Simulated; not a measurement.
# STM images of three layers of 1T-PdTe₂

Constant-current images of three layers of 1T-PdTe₂, simulated with r²SCAN-D4, 18 × 18 k-points in the plane, at a sample bias of −0.8 V and +0.8 V. Heights count from the topmost atom.

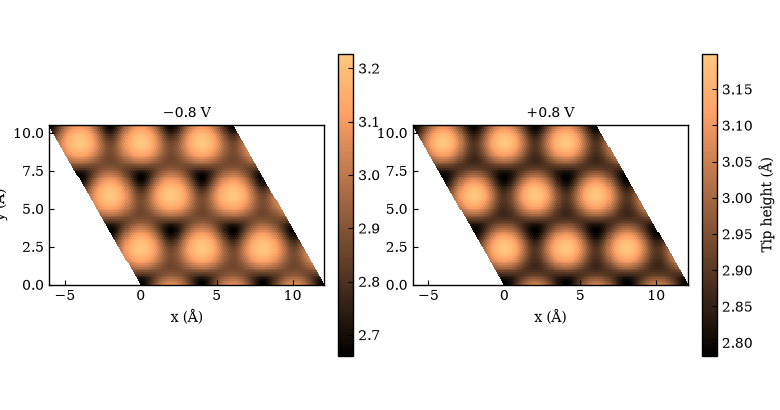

At −0.8 V, where electrons tunnel out of filled states of the sample, the tip stands highest over a Te atom of the outermost layer, and its height varies by 0.56 Å. At +0.8 V, where electrons tunnel into empty states of the sample, the tip stands highest over a Te atom of the outermost layer, and its height varies by 0.42 Å. Both polarities show the maximum at the same kind of site. The images rest on the density of states at the tip's centre (Tersoff–Hamann), without a real tip's shape or forces. The sheet is a model: the run doesn't tell whether it can be made.

The run (SCF and DOS, r2SCAN-D4, Te2Pd, 9 atoms, k-mesh 18×18×1, cutoff 500 eV) took 1.8 min on 4 threads of Intel Xeon Platinum 8488C (Sapphire Rapids), shared host.
